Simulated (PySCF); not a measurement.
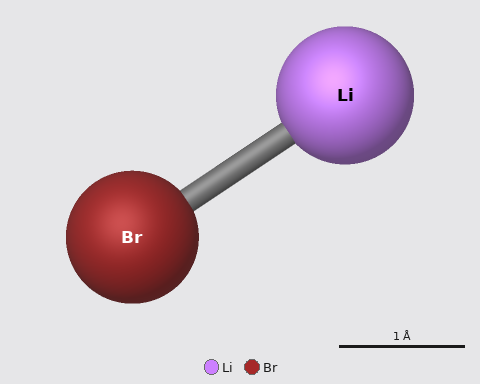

A diatomic species, drawn at its HF/STO-3G bond length. The species is neutral and a spin singlet. Program: PySCF 2.14.0; non-relativistic.

Give the equilibrium distance and the harmonic wavenumber with CCSD(T)/STO-3G; HF/STO-3G.

The species is LiBr.

```
         level  r_e (Å)  ω_e (cm⁻¹)
CCSD(T)/STO-3G    2.052         769
     HF/STO-3G    2.046         770
```

The run warned: fragment energies failed.
